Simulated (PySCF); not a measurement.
**C4H9FOSi2 (SMILES O=C[SiH2]C/C([SiH3])=C\F): density, localisation and related maps**

Input file:

```
{"job": {"kind": "uv", "xc": "B3LYP", "basis": "def2-SVPD", "nstates": 8, "ntriplets": 3}, "charge": 0, "multiplicity": 1}
O     -0.564402    -0.160811     2.075927
C     -1.625465    -0.268340     1.512921
Si    -1.914897    -0.020079    -0.373516
C     -0.303224     0.679880    -1.102093
C      0.870881    -0.052069    -0.523999
Si     1.785474     0.679869     0.960243
C      1.242533    -1.220450    -1.015765
F      0.604079    -1.804900    -2.066766
H     -2.513661    -0.548905     2.119514
H     -2.251951    -1.348552    -0.886753
H     -3.044454     0.905367    -0.504254
H     -0.322983     0.564723    -2.188353
H     -0.218705     1.745580    -0.887026
H      1.037415     1.827417     1.467702
H      3.056316     1.200939     0.421884
H      2.090308    -0.342302     1.950922
H      2.065739    -1.825337    -0.671575
```

Command:

```sh
OMP_NUM_THREADS=1 python probes_run.py task.json out
```

Geometry: GFN2-xTB.

Level of theory: B3LYP/def2-SVPD, SCF density, gas phase (PySCF).

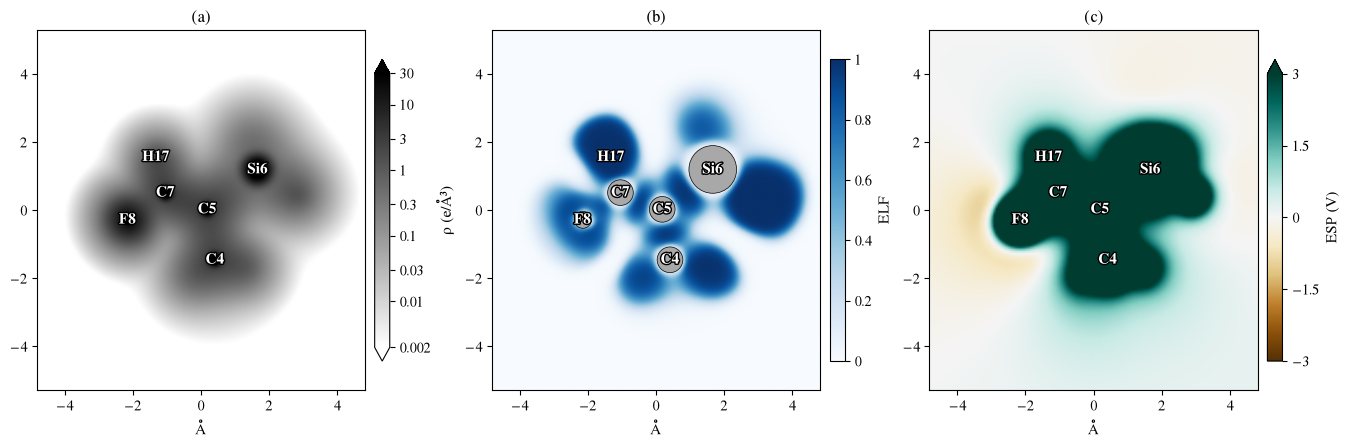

Figure 1. (a) electron density; (b) ELF; (c) molecular electrostatic potential on the plane of atoms Si6, C5 and C7. Grey discs cover the atomic cores in the ELF map.

### Read the bonding off the picture.

Atoms in the plane: C, Si, F and H.
C–C (1.32 Å): ρ at the midpoint is about 2.4 e/Å³; the ELF peaks at about 0.90 between the atoms; a multiple bond.
C–F (1.36 Å): the density is about 2.2 e/Å³ at the midpoint, with its minimum of 1.6 e/Å³ about 0.5 Å from C; the ELF peaks at about 0.85 between the atoms, as expected for a shared but strongly polarised pair.
C–Si (1.89 Å): ρ is about 0.93 e/Å³ halfway; the ELF peaks at about 0.95 between the atoms; a shared electron pair.
C–H (1.08 Å): the density is about 2.1 e/Å³ at the midpoint; the ELF climbs to about 1 towards the hydrogen, as it does in any bond to H: a covalent bond by its length.
C–C (1.50 Å): the density is about 1.7 e/Å³ at the midpoint; the ELF peaks at about 0.95 between the atoms, as expected for a covalent bond.
The ELF also peaks beside F8, away from the bonds: lone-pair regions.
In this plane, outside the dense part of the molecule, the potential is most negative (−0.9 V) near F8.

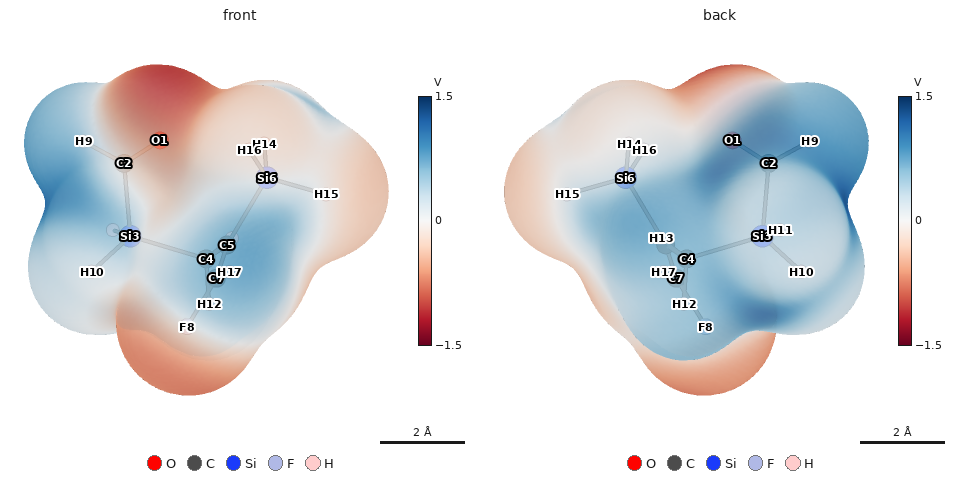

Figure 2. The molecular electrostatic potential painted on the density surface at 0.001 e/bohr³, seen from the front and from behind; the colour scale runs from red (negative) to blue (positive).

### Which sites attract a positive test charge, and which a negative one?

A positive charge is drawn to the negative regions and a negative charge to the positive ones. The most negative region (about −1.1 V, or −25 kcal/mol for a unit charge) lies over O1, the most positive (about +1.2 V, or +28 kcal/mol for a unit charge) over Si3. O1 is a likely acceptor of a hydrogen bond.

### How polar is the molecule by this calculation?

Its dipole moment is 2.03 D.

Time and hardware: the TDDFT B3LYP/def2-SVPD run behind this (17 atoms in its input) took 67 s of wall time on one thread of Intel Xeon at 2.6 GHz, with a peak memory of 0.93 GiB. The host was shared with other jobs.
